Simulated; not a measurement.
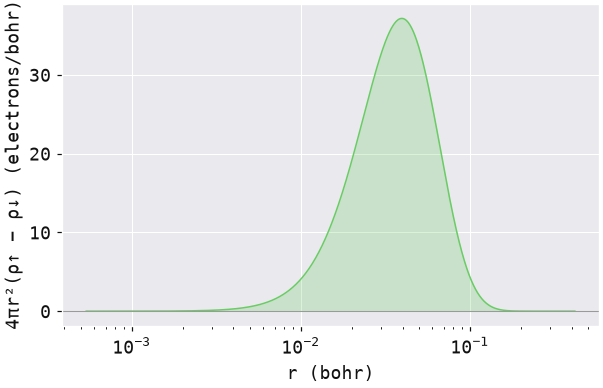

System: the Np⁸⁷⁺ ion, configuration [He] 2s2 2p2 (high spin). The calculation used the in-house radial solver at this level: scalar-relativistic Kohn-Sham, PBE, spin-polarised, spherical densities, point nucleus.

The plot shows the radial spin density.

> What does the plot show?

The curve integrates to 2 unpaired electrons, held by 2p (+2). Its largest value, 37.2 electrons/bohr, lies near r = 0.040 bohr. Regions of the opposite sign are negligible.

Run time: the run behind this needed 0.1 s on one thread (processor not recorded).
